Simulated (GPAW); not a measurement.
# Where the electrons go in Ti₃Sn

Ti₃Sn, cubic, space group Pm3̄m (No. 221); a = 4.165 Å. Plotted is the PBE density from GPAW (a 450 eV cutoff and 6 × 6 × 6 k-points) minus the superposed densities of free spherical atoms, in a plane that holds the shortest Sn–Ti distance. The cell and the atoms were relaxed with PBE first. Red marks more electrons than in the free atoms, blue fewer; grey discs hide the 0.65 Å about each nucleus in or near the plane. Values under −0.05 e/Å³, found near nuclei, share the last colour.

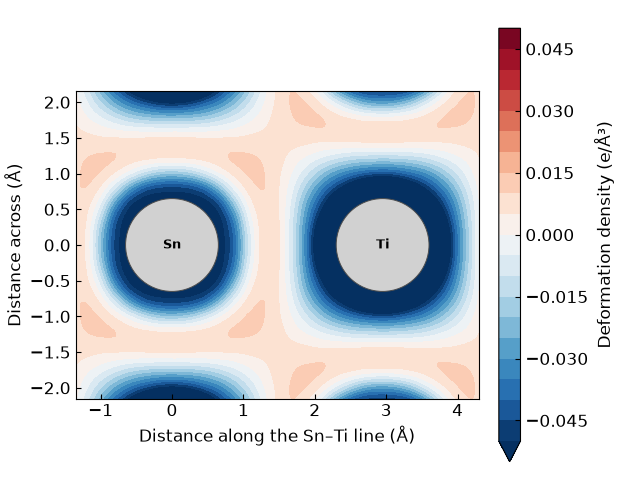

Sn and Ti are 2.94 Å apart, and the deformation density between them is highest about halfway, at 0.012 e/Å³. There is no strong ridge between the nuclei, as is usual for metals, whose bonding electrons are spread over the whole crystal. Whether Ti₃Sn takes this structure at room conditions isn't tested here.

Values given without a source come from calculations.

Measured cost: 18 s on 4 MPI ranks of Arm Neoverse N1, shared host (GPAW, SCF and density, PBE, Ti3Sn, 4 atoms, k-mesh 6×6×6, cutoff 450 eV).
